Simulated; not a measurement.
# I(V) of Ag(111) / 3.5 Å vacuum / Cd(0001), part 2 of 2

Do two unlike metals across vacuum rectify? Test case: Ag(111) / 3.5 Å vacuum / Cd(0001).

unnamed code; plane-wave DFT, PBE, PAW files; density and current solved under bias between two reservoirs (Landauer), atoms on ideal sites; PAW set soft_1 (the session's first sound run).

So far. Step 2 (Under bias): The biased cycles converged, and the potential of a lead differs from one period to the next by at most 278 meV, more than the few hundredths of an eV wanted.

## Step 4: The same junction, with changed settings

The run is repeated with changed settings as a check of sensitivity.

This step: plane-wave DFT, PBE, PAW files; density and current solved under bias between two reservoirs (Landauer), atoms on ideal sites; changed: output.current_voltage.fermi_cutoff = 16, output.current_voltage.bias = [0.8, -1, 1.2]; PAW set soft_1.

input.yaml reads:

```yaml
crystal:
  lattice:
    - [2.8893797293, 0.0, 0.0]
    - [-1.4446898646, 2.5022762467, 0.0]
    - [0.0, 0.0, 64.9757672435]
  atoms:
    - { symbol: Ag, position: [0.0, 0.0, 0.1077324716] }
    - { symbol: Ag, position: [0.3333333333, 0.6666666667, 0.1440409104] }
    - { symbol: Ag, position: [0.6666666667, 0.3333333333, 0.1803493493] }
    - { symbol: Ag, position: [0.0, 0.0, 0.2166577881] }
    - { symbol: Ag, position: [0.3333333333, 0.6666666667, 0.2529662269] }
    - { symbol: Ag, position: [0.6666666667, 0.3333333333, 0.2892746657] }
    - { symbol: Ag, position: [0.0, 0.0, 0.3255831046] }
    - { symbol: Ag, position: [0.3333333333, 0.6666666667, 0.3618915434] }
    - { symbol: Ag, position: [0.6666666667, 0.3333333333, 0.3981999822] }
    - { symbol: Ag, position: [0.0, 0.0, 0.434508421] }
    - { symbol: Ag, position: [0.3333333333, 0.6666666667, 0.4708168598] }
    - { symbol: Cd, position: [0.3333333333, 0.6666666667, 0.5246830957] }
    - { symbol: Cd, position: [0.6666666667, 0.3333333333, 0.5706311497] }
    - { symbol: Cd, position: [0.3333333333, 0.6666666667, 0.6165792038] }
    - { symbol: Cd, position: [0.6666666667, 0.3333333333, 0.6625272579] }
    - { symbol: Cd, position: [0.3333333333, 0.6666666667, 0.708475312] }
    - { symbol: Cd, position: [0.6666666667, 0.3333333333, 0.7544233661] }
    - { symbol: Cd, position: [0.3333333333, 0.6666666667, 0.8003714202] }
    - { symbol: Cd, position: [0.6666666667, 0.3333333333, 0.8463194743] }
    - { symbol: Cd, position: [0.3333333333, 0.6666666667, 0.8922675284] }
kpoints:
  mp_grid: { grid: [8, 8, 1] }
hamiltonian:
  xc: pbe
  pseudopotentials: { kind: paw, paw: { folder: soft_1 } }
scf:
  occupations: { method: fermi_dirac, width: 0.1 }
  max_iter: 80
output:
  current_voltage:
    leads: [[4, 5], [14, 16]]
    bias: [0.8, -1, 1.2]
    kmesh: [16, 16]
    de: 0.036
    electrode_ends: [10, 11]
    fermi_cutoff: 16
  write_potential: true
  write_density: true
  volumetric_format: npy
```

Run with:

```
dft run input.yaml --threads 4 --pin off --max-ram 15360MiB --backend cpu --events-out ev --progress --plain --runs-dir out
```

Numbers of over 12 decimals in the logs are rounded to 6 here.

The log of the run:

```text
[...]
Crystal: 20 atoms, lattice volume = 469.777 Å³
Basis set: ecut = 420 eV, 9157 PW (Γ)
Bands: 234, of which v1, the nominal top of the filled ones, is band 195 counted from 1 (194 counted from 0)
Symmetry: 6 space group operations
[...]
k-points: 10 of 64 (time reversal used)
[...]
SCF iter   1: F=—  HF=-157789.989792 eV  |F-HF|=—  |Δ(HF+E_count)|=         —  Δρ=4.50e-2  dr2=2.20e2  ethr=3.10e-3  ⟨swp⟩=5.8  Hψ=7827  notcnv=0  defer=84
[...]
SCF iter  10: F=-157786.161683 eV  HF=-157786.161683 eV  |F-HF|=5.01e-8  |Δ(HF+E_count)|=   6.55e-9  Δρ=1.31e-6  dr2=5.69e-8  ethr=2.57e-11  ⟨swp⟩=13.5  Hψ=10130  notcnv=0
SCF 1 converged in 10 iterations: F = -157786.161683 eV  dr2 = 5.69e-8
[...]
bias +0 V, iteration  1: dr2 1.29e-1 eV, mean Fermi level 12.1943 eV
bias +0 V, iteration  2: dr2 7.70e-4 eV, mean Fermi level 12.1938 eV
bias +0 V, iteration  3: dr2 3.94e-4 eV, mean Fermi level 12.1960 eV
bias +0 V, iteration  4: dr2 1.72e-5 eV, mean Fermi level 12.1955 eV
bias +0 V, iteration  5: dr2 1.41e-6 eV, mean Fermi level 12.1959 eV
bias +0 V, iteration  6: dr2 4.22e-7 eV, mean Fermi level 12.1961 eV
bias +0 V, iteration  7: dr2 2.25e-8 eV, mean Fermi level 12.1961 eV
bias +0.8 V, iteration  1: dr2 1.14e2 eV, mean Fermi level 12.2212 eV
bias +0.8 V, iteration  2: dr2 3.28e1 eV, mean Fermi level 12.2108 eV
bias +0.8 V, iteration  3: dr2 6.95e-1 eV, mean Fermi level 12.1912 eV
bias +0.8 V, iteration  4: dr2 3.67e-2 eV, mean Fermi level 12.1975 eV
bias +0.8 V, iteration  5: dr2 8.49e-3 eV, mean Fermi level 12.1961 eV
bias +0.8 V, iteration  6: dr2 8.72e-4 eV, mean Fermi level 12.1969 eV
bias +0.8 V, iteration  7: dr2 2.17e-5 eV, mean Fermi level 12.1967 eV
bias +0.8 V, iteration  8: dr2 5.77e-6 eV, mean Fermi level 12.1969 eV
bias +0.8 V, iteration  9: dr2 5.80e-7 eV, mean Fermi level 12.1969 eV
bias +0.8 V, iteration 10: dr2 4.59e-8 eV, mean Fermi level 12.1969 eV
bias -1 V, iteration  1: dr2 7.81e-1 eV, mean Fermi level 12.1935 eV
bias -1 V, iteration  2: dr2 9.94e-3 eV, mean Fermi level 12.1982 eV
bias -1 V, iteration  3: dr2 1.36e-3 eV, mean Fermi level 12.1981 eV
bias -1 V, iteration  4: dr2 2.09e-4 eV, mean Fermi level 12.1989 eV
bias -1 V, iteration  5: dr2 1.03e-5 eV, mean Fermi level 12.1986 eV
bias -1 V, iteration  6: dr2 1.82e-6 eV, mean Fermi level 12.1987 eV
bias -1 V, iteration  7: dr2 2.37e-7 eV, mean Fermi level 12.1987 eV
bias -1 V, iteration  8: dr2 6.38e-9 eV, mean Fermi level 12.1987 eV
bias +1.2 V, iteration  1: dr2 8.35e-1 eV, mean Fermi level 12.2010 eV
bias +1.2 V, iteration  2: dr2 1.20e-1 eV, mean Fermi level 12.1928 eV
bias +1.2 V, iteration  3: dr2 7.55e-3 eV, mean Fermi level 12.1962 eV
bias +1.2 V, iteration  4: dr2 2.03e-3 eV, mean Fermi level 12.1964 eV
bias +1.2 V, iteration  5: dr2 1.06e-3 eV, mean Fermi level 12.1983 eV
bias +1.2 V, iteration  6: dr2 5.78e-5 eV, mean Fermi level 12.1977 eV
bias +1.2 V, iteration  7: dr2 9.16e-6 eV, mean Fermi level 12.1978 eV
bias +1.2 V, iteration  8: dr2 1.82e-6 eV, mean Fermi level 12.1978 eV
bias +1.2 V, iteration  9: dr2 2.40e-7 eV, mean Fermi level 12.1979 eV
bias +1.2 V, iteration 10: dr2 3.31e-8 eV, mean Fermi level 12.1979 eV
transmission: 87 of 870 steps passed
transmission: 174 of 870 steps passed
[...]
transmission: 870 of 870 steps passed
[...]
SCF converged after 10 iterations
Free energy (F): -157786.161683 eV
[...]
Internal energy: -157785.909559 eV  (E = F + TS)
E sigma→0 (E₀):  -157786.035621 eV
Entropy (-TS):   -0.252125 eV (-12.606 meV/atom)
Fermi energy:    12.193885 eV
[...]
--- Band table (eV; the first three rows and the last of 10) ---
  k-point 0: bands = [... 191 lower, 9.0862, 9.0862, 9.1952, 9.1952, 9.2659, 9.2659, 9.3264, 9.9277, ... 35 higher]
  k-point 1: bands = [... 191 lower, 9.1016, 9.1045, 9.2130, 9.2856, 9.5155, 9.8420, 10.1907, 10.6590, ... 35 higher]
  k-point 2: bands = [... 191 lower, 9.2474, 9.3261, 9.3289, 9.9173, 10.6141, 11.2864, 11.5256, 12.0779, ... 35 higher]
  k-point 9: bands = [... 191 lower, 13.7936, 14.2196, 14.3122, 14.4465, 14.4522, 14.5030, 14.5389, 14.6640, ... 35 higher]
--- Current–voltage curve ---
[...]
electrodes : end at 30.59 and 34.09 Å
  density    : 255 bands, filled at a thermal energy of 1.000e-1 eV; current at 300 K
[...]
-1    -2.3146e-5          -2.6913e-5           -2.3143e-5       2.1150e-9     -0.711          -1.11e-2           67.2   8
[...]
At 0 V the conductance is 2.4312e-5 S, 3.3627e14 S/m².
```

Run time: 4.3 min. Hardware: 4 threads of Intel Xeon Platinum 8375C at 2.90GHz (Ice Lake), shared host; peak memory 3 GiB.

Numbers from this step:

```
current at 0.8 V                          : 1.99e-5 A
voltage drop at 0.8 V                     : 0.6484 V
current at -1 V                           : -2.31e-5 A
voltage drop at -1 V                      : -0.7113 V
current at 1.2 V                          : 3.18e-5 A
voltage drop at 1.2 V                     : 0.9506 V
I/V at the lowest positive bias, per cell : 0.3218 G₀
```

Cell area 7.230 Å². Current through one cell, I against bias:

| bias (V) | current through one cell, I (μA) |
| --- | --- |
| -1.000 | -23.1 |
| 0.000 | 0 |
| 0.800 | 19.9 |
| 1.200 | 31.8 |

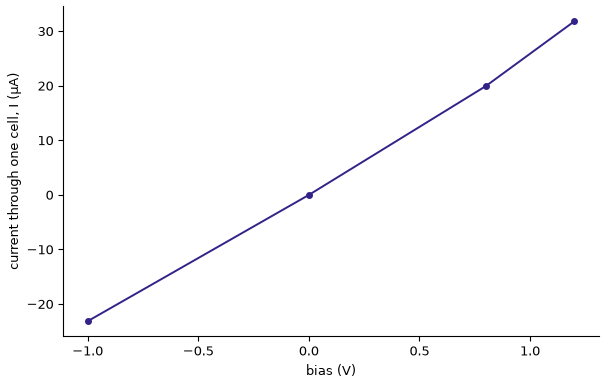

Current through one cell, I, plotted against bias.

Curves for up to five of the biases; the window between the two Fermi levels is ±V/2. Table of transmission per spin, zone mean by energy, zero at the mean Fermi level; read off at these points:

| energy (eV) | 0 V | 0.8 V | -1 V | 1.2 V |
| --- | --- | --- | --- | --- |
| -1.000 | - | - | - | 0.232 |
| -0.750 | - | 0.257 | 0.285 | 0.264 |
| -0.500 | - | 0.273 | 0.322 | 0.276 |
| -0.250 | 0.310 | 0.292 | 0.292 | 0.298 |
| -0.108 | 0.317 | 0.305 | 0.302 | 0.327 |
| -0.036 | 0.307 | 0.317 | 0.309 | 0.337 |
| 0.000 | 0.314 | 0.318 | 0.309 | 0.340 |
| 0.072 | 0.318 | 0.332 | 0.308 | 0.343 |
| 0.250 | 0.312 | 0.342 | 0.298 | 0.388 |
| 0.360 | 0.326 | 0.377 | 0.302 | 0.399 |
| 0.500 | - | 0.396 | 0.285 | 0.414 |
| 0.750 | - | 0.408 | 0.311 | 0.428 |
| 1.000 | - | - | - | 0.428 |

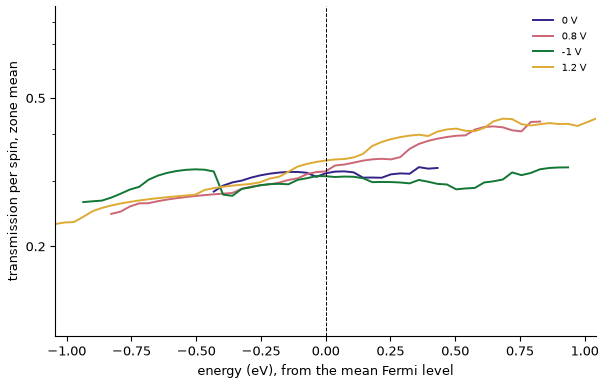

Transmission per spin, zone mean, plotted against energy.

The open channels of the leads at 0 V, zone mean by energy, zero at the Fermi level:

| energy (eV) | channels left | channels right |
| --- | --- | --- |
| -0.432 | 0.777 | 0.566 |
| -0.360 | 0.832 | 0.566 |
| -0.288 | 0.832 | 0.590 |
| -0.216 | 0.832 | 0.590 |
| -0.180 | 0.832 | 0.613 |
| -0.108 | 0.832 | 0.613 |
| -0.036 | 0.809 | 0.613 |
| 0.000 | 0.809 | 0.637 |
| 0.036 | 0.809 | 0.684 |
| 0.108 | 0.809 | 0.590 |
| 0.180 | 0.809 | 0.543 |
| 0.216 | 0.809 | 0.543 |
| 0.288 | 0.809 | 0.566 |
| 0.360 | 0.809 | 0.613 |
| 0.432 | 0.809 | 0.543 |

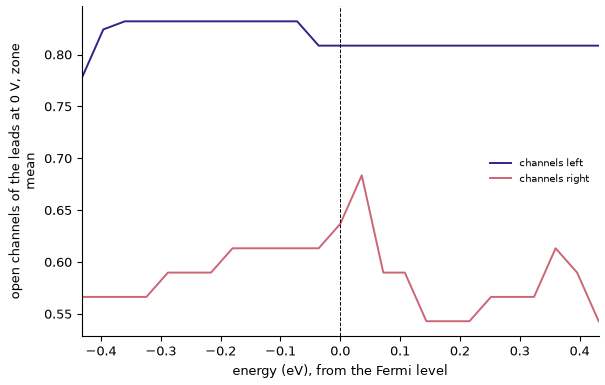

Open channels of the leads at 0 V, zone mean against energy.

The Hartree potential energy less that at 0 V, planar mean (0.8 V) oscillates, so the rows of the table below give means over windows of 5 Å about each position, cut where the curve ends. Its maxima inside the range that stand out by 2 % of the span (Å: eV): 6.9: 0.399, 21.3: 0.336, 23.4: 0.327, 28.2: 0.374, 38.3: -0.302, 41.7: -0.302, 44.4: -0.306, 47.3: -0.330, 50.1: -0.352. Its minima: 20.0: 0.312, 22.3: 0.305, 24.9: 0.294, 37.0: -0.361, 39.9: -0.376, 43.0: -0.357, 46.0: -0.365, 49.1: -0.373, 56.4: -0.390.

Table of Hartree potential energy less that at 0 V, planar mean by z; means over each step:

| z (Å) | 0.8 V (eV) | -1 V (eV) | 1.2 V (eV) |
| --- | --- | --- | --- |
| 0 | 0.0819 | -0.125 | 0.135 |
| 5 | 0.325 | -0.415 | 0.501 |
| 10 | 0.388 | -0.480 | 0.585 |
| 15 | 0.354 | -0.428 | 0.527 |
| 20 | 0.321 | -0.369 | 0.469 |
| 25 | 0.312 | -0.357 | 0.449 |
| 30 | 0.273 | -0.280 | 0.403 |
| 35 | -0.214 | 0.274 | -0.333 |
| 40 | -0.331 | 0.346 | -0.487 |
| 45 | -0.339 | 0.388 | -0.496 |
| 50 | -0.364 | 0.449 | -0.540 |
| 55 | -0.386 | 0.490 | -0.578 |
| 60 | -0.331 | 0.396 | -0.497 |

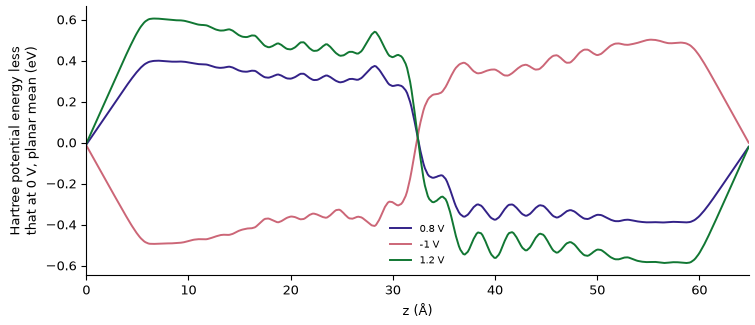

Hartree potential energy less that at 0 V, planar mean, plotted against z.

The conductance at 0 V is unchanged within 0.05 %.

## Step 5: Outcome

```yaml
conductance_at_0_v: 3.4e14 S/m²
current_density_at_minus_0p6_v: -1.98e14 A/m²
current_density_at_minus_0p3_v: -1.00e14 A/m²
current_density_at_0p3_v: 1.01e14 A/m²
current_density_at_0p6_v: 2.03e14 A/m²
voltage_drop_at_0p6_v: 0.485 V
```

**Reading.** The junction passes 2.0e14 A/m² at 0.6 V and has a conductance of 3.4e14 S/m² at 0 V. With 0.31 G0 per surface cell the junction lies between tunnelling and contact. 80.8 % of the bias falls between the cuts in the two leads at 0.6 V, the rest at the reservoirs. From 0.3 to 0.6 V in size, I/V changes by a factor of 1.00 on the positive branch (near linear) and 0.99 on the negative one (near linear). At ±0.6 V the two directions differ by 2.5 % (20 % on the half mesh), too little to show a rectification. The leads' potential fails to repeat by up to 278 meV, more than the few hundredths of an eV wanted. On every other k-point the current differs by up to 17 % (at -0.6 V), so the mesh isn't converged. Cd(0001) is compressed by 3.0 % in plane to fit Ag(111), at its own atomic volume.

[Logs are printed without paths, hosts, clocks, repeated set-up lines and the standing remarks that a program may print on its own settings, such as how far it seeks lower states.]

[Hosts, paths, dates, database ids (printed as entryN), source tags and the programs' standing remarks are cut or masked in the printed files.]
